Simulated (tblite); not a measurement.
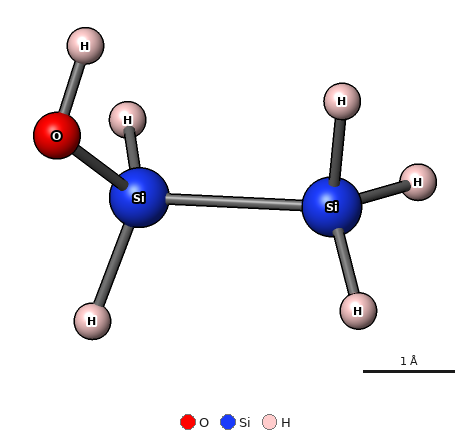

**Figure 1.** The structure as given in the input (ball-and-stick view, seen at a tilt).

## Si₂H₆O: geometry relaxation

System: Si₂H₆O, SMILES O[SiH2][SiH3].
Method: GFN2-xTB geometry optimisation, gas phase (tblite 0.8.0).

What the program printed:
```
step      E/eV     max force
  0    -288.49453    3.109
  1    -288.72393    1.153
  2    -288.76123    0.672
  3    -288.77788    0.563
  4    -288.80134    0.663
  5    -288.83368    0.680
  6    -288.85859    0.518
  7    -288.87797    0.443
  8    -288.88839    0.407
  9    -288.89671    0.271
 10    -288.90375    0.288
 11    -288.90955    0.263
 12    -288.91341    0.196
 13    -288.91552    0.116
 14    -288.91692    0.104
 15    -288.91841    0.127
 16    -288.91990    0.108
 17    -288.92098    0.100
 18    -288.92187    0.098
 19    -288.92296    0.125
 20    -288.92410    0.108
 21    -288.92484    0.065
 22    -288.92518    0.048
 23    -288.92538    0.048
 24    -288.92568    0.056
 25    -288.92608    0.061
 26    -288.92642    0.046
 27    -288.92659    0.031
 28    -288.92668    0.032
 29    -288.92679    0.034
 30    -288.92697    0.044
 31    -288.92720    0.053
 32    -288.92738    0.037
 33    -288.92746    0.019
 34    -288.92751    0.021
 35    -288.92758    0.033
 36    -288.92771    0.044
 37    -288.92784    0.038
 38    -288.92793    0.023
 39    -288.92796    0.013
 40    -288.92798    0.017
 41    -288.92802    0.027
 42    -288.92810    0.038
 43    -288.92822    0.045
 44    -288.92834    0.032
 45    -288.92841    0.013
 46    -288.92842    0.011
 47    -288.92843    0.010
 48    -288.92845    0.012
 49    -288.92847    0.012
 50    -288.92848    0.006
 51    -288.92849    0.003
```

Trajectory as extended XYZ (Å, eV, eV/Å), 11 of the 12 frames kept, from step=0 to step=51:
```
9
Properties=species:S:1:pos:R:3:forces:R:3 step=0 energy=-288.49453
O    -1.6248    0.6012    0.9189    0.9430   1.6440  -2.4650
Si   -0.8997   -0.4636   -0.2018   -0.5170   0.0500   1.3160
Si    1.3327   -0.0596   -0.0087   -0.4880   1.0260  -0.9940
H    -1.4864    1.5551    0.5215   -0.5890  -2.4910   1.4540
H    -1.2187   -1.8723    0.1715   -0.1910   0.5850  -0.0450
H    -1.4257   -0.1605   -1.5192   -0.2530   0.0030  -0.2290
H     1.9813   -0.7776    1.0128    0.7110  -0.6490   0.7640
H     1.9678   -0.1740   -1.3289    0.1530  -0.1030   0.1830
H     1.4277    1.3753    0.3332    0.2310  -0.0660   0.0170
9
Properties=species:S:1:pos:R:3:forces:R:3 step=4 energy=-288.80134
O    -1.6061    0.5966    0.8279   -0.3810   0.2680   0.1980
Si   -0.9108   -0.4682   -0.1776    0.3600  -0.0850  -0.5500
Si    1.3211   -0.0272   -0.0313    0.2180  -0.0580   0.1130
H    -1.5152    1.5158    0.5779   -0.1420  -0.0910   0.2370
H    -1.2487   -1.8309    0.1811   -0.3110  -0.0510   0.2050
H    -1.4405   -0.1708   -1.5165   -0.0800  -0.1240  -0.0580
H     2.0116   -0.7951    1.0232    0.0120   0.1110  -0.2320
H     1.9887   -0.1838   -1.3232    0.1350  -0.0470   0.0670
H     1.4541    1.3875    0.3377    0.1890   0.0770   0.0200
9
Properties=species:S:1:pos:R:3:forces:R:3 step=9 energy=-288.89671
O    -1.6742    0.5565    0.7631   -0.0810  -0.1780   0.1270
Si   -0.8772   -0.4669   -0.2340   -0.2520   0.0620   0.0770
Si    1.3692    0.0059   -0.0337   -0.1900  -0.0290  -0.0840
H    -1.5841    1.4992    0.6901   -0.0060   0.0990   0.0070
H    -1.3667   -1.7675    0.2472    0.1050   0.1800  -0.0340
H    -1.4801   -0.2236   -1.5560    0.1520  -0.1030  -0.0800
H     2.0593   -0.7895    0.9771    0.0670  -0.0350   0.0720
H     2.0615   -0.2077   -1.3009    0.1120   0.0240  -0.0650
H     1.5464    1.4176    0.3463    0.0930  -0.0210  -0.0210
9
Properties=species:S:1:pos:R:3:forces:R:3 step=13 energy=-288.91552
O    -1.7094    0.5470    0.7847   -0.0070   0.0660  -0.0610
Si   -0.9058   -0.4464   -0.2343    0.0780   0.0300  -0.0060
Si    1.3589    0.0025   -0.0462   -0.0090  -0.0310  -0.0040
H    -1.6011    1.4917    0.7153   -0.0680  -0.0220   0.0690
H    -1.3723   -1.7375    0.2588    0.0270  -0.0220   0.0110
H    -1.4596   -0.2520   -1.5895    0.0890  -0.0050   0.0600
H     2.0715   -0.7869    0.9714   -0.0870   0.0360  -0.0670
H     2.0916   -0.2056   -1.3019   -0.0430   0.0200   0.0440
H     1.5804    1.4111    0.3410    0.0200  -0.0710  -0.0460
9
Properties=species:S:1:pos:R:3:forces:R:3 step=18 energy=-288.92187
O    -1.7285    0.5488    0.7732   -0.0390   0.0130   0.0080
Si   -0.9006   -0.4370   -0.2286   -0.0260  -0.0270  -0.0230
Si    1.3533   -0.0002   -0.0549    0.0130   0.0050   0.0100
H    -1.6291    1.4951    0.7473   -0.0270   0.0260   0.0150
H    -1.3665   -1.7272    0.2674    0.0290  -0.0280   0.0170
H    -1.4274   -0.2639   -1.5928    0.0370   0.0200   0.0000
H     2.0566   -0.7851    0.9583   -0.0010  -0.0790   0.0580
H     2.0944   -0.2020   -1.2975    0.0000  -0.0270  -0.0920
H     1.6021    1.3956    0.3268    0.0140   0.0970   0.0060
9
Properties=species:S:1:pos:R:3:forces:R:3 step=27 energy=-288.92659
O    -1.7613    0.5463    0.7633    0.0050  -0.0050   0.0080
Si   -0.8941   -0.4246   -0.2204   -0.0080  -0.0150   0.0000
Si    1.3621    0.0081   -0.0532   -0.0130   0.0080   0.0000
H    -1.6634    1.4931    0.7681   -0.0180   0.0250  -0.0060
H    -1.3417   -1.7202    0.2793    0.0100  -0.0210  -0.0010
H    -1.3897   -0.2608   -1.5955   -0.0090   0.0130  -0.0140
H     2.0370   -0.8106    0.9577    0.0140   0.0110   0.0020
H     2.0749   -0.2158   -1.3138   -0.0080  -0.0080   0.0040
H     1.6304    1.4086    0.3139    0.0270  -0.0090   0.0080
9
Properties=species:S:1:pos:R:3:forces:R:3 step=32 energy=-288.92738
O    -1.7636    0.5451    0.7672    0.0070   0.0200  -0.0090
Si   -0.8963   -0.4237   -0.2199   -0.0030   0.0160   0.0010
Si    1.3586    0.0122   -0.0490    0.0170  -0.0150   0.0000
H    -1.6774    1.4941    0.7602   -0.0220  -0.0290  -0.0030
H    -1.3277   -1.7264    0.2782   -0.0070   0.0060  -0.0140
H    -1.3889   -0.2512   -1.5974   -0.0060  -0.0050   0.0280
H     2.0397   -0.8088    0.9565    0.0020   0.0080   0.0050
H     2.0598   -0.2255   -1.3131    0.0060   0.0020  -0.0090
H     1.6500    1.4080    0.3164    0.0060  -0.0020   0.0000
9
Properties=species:S:1:pos:R:3:forces:R:3 step=37 energy=-288.92784
O    -1.7699    0.5433    0.7657   -0.0080  -0.0250   0.0270
Si   -0.8936   -0.4185   -0.2180    0.0140  -0.0060  -0.0010
Si    1.3642    0.0123   -0.0489   -0.0070  -0.0020  -0.0010
H    -1.6995    1.4921    0.7607   -0.0070   0.0360  -0.0100
H    -1.3263   -1.7227    0.2744    0.0010  -0.0030  -0.0010
H    -1.3908   -0.2502   -1.5925    0.0000   0.0070  -0.0090
H     2.0442   -0.8068    0.9583    0.0030  -0.0080   0.0050
H     2.0574   -0.2312   -1.3167    0.0080   0.0010  -0.0010
H     1.6685    1.4055    0.3163   -0.0050   0.0000  -0.0080
9
Properties=species:S:1:pos:R:3:forces:R:3 step=41 energy=-288.92802
O    -1.7675    0.5433    0.7725    0.0170   0.0110  -0.0060
Si   -0.8932   -0.4176   -0.2162   -0.0070   0.0010   0.0060
Si    1.3645    0.0105   -0.0479    0.0050   0.0040   0.0000
H    -1.7049    1.4938    0.7524   -0.0140  -0.0230  -0.0010
H    -1.3221   -1.7258    0.2699   -0.0050   0.0060   0.0040
H    -1.3926   -0.2453   -1.5901    0.0030   0.0080   0.0030
H     2.0455   -0.8065    0.9610   -0.0010  -0.0050  -0.0070
H     2.0549   -0.2325   -1.3179    0.0070  -0.0020   0.0090
H     1.6696    1.4040    0.3155   -0.0050   0.0010  -0.0080
9
Properties=species:S:1:pos:R:3:forces:R:3 step=46 energy=-288.92842
O    -1.7620    0.5399    0.7839   -0.0030  -0.0030   0.0020
Si   -0.8901   -0.4137   -0.2130    0.0010  -0.0020   0.0010
Si    1.3694    0.0088   -0.0470   -0.0010   0.0020  -0.0080
H    -1.7384    1.4909    0.7425    0.0010  -0.0010  -0.0020
H    -1.3216   -1.7228    0.2677    0.0000  -0.0010   0.0040
H    -1.3920   -0.2324   -1.5848    0.0030   0.0070   0.0010
H     2.0497   -0.8117    0.9599   -0.0040   0.0070  -0.0010
H     2.0605   -0.2389   -1.3153    0.0050  -0.0080  -0.0050
H     1.6787    1.4039    0.3054   -0.0020  -0.0020   0.0070
9
Properties=species:S:1:pos:R:3:forces:R:3 step=51 energy=-288.92849
O    -1.7616    0.5387    0.7862    0.0000  -0.0030   0.0000
Si   -0.8896   -0.4137   -0.2120    0.0000   0.0010  -0.0020
Si    1.3701    0.0090   -0.0494    0.0000  -0.0020   0.0010
H    -1.7428    1.4895    0.7400    0.0010   0.0020   0.0020
H    -1.3214   -1.7227    0.2685    0.0010   0.0000   0.0000
H    -1.3910   -0.2277   -1.5833   -0.0010   0.0010   0.0000
H     2.0487   -0.8099    0.9596    0.0000   0.0010   0.0020
H     2.0630   -0.2426   -1.3163    0.0000   0.0000   0.0010
H     1.6788    1.4033    0.3061    0.0000   0.0010  -0.0020
```

This output came from the following input.

Input file:
```
{"job": {"xc": "GFN2-xTB", "basis": "xTB", "kind": "relax"}, "charge": 0, "multiplicity": 1}
O     -1.624800     0.601200     0.918900
Si    -0.899700    -0.463600    -0.201800
Si     1.332700    -0.059600    -0.008700
H     -1.486400     1.555100     0.521500
H     -1.218700    -1.872300     0.171500
H     -1.425700    -0.160500    -1.519200
H      1.981300    -0.777600     1.012800
H      1.967800    -0.174000    -1.328900
H      1.427700     1.375300     0.333200
```

The first line tells a small driver script what to run in tblite; the rest is the geometry in Å.

Run as:
```bash
OMP_NUM_THREADS=1 python <driver script> task.json out
```

Key numbers:

```csv
quantity,value
outcome,converged
total energy,−288.9285 eV
hardware,"1 CPU thread, shared host"
peak memory,0.18 GiB
```

Time and hardware: the GFN2-xTB geometry optimisation behind this (9 atoms in its input) took 0.18 s of wall time on one thread of Intel Xeon Platinum 8488C. The machine was shared with other jobs, which can slow a run.
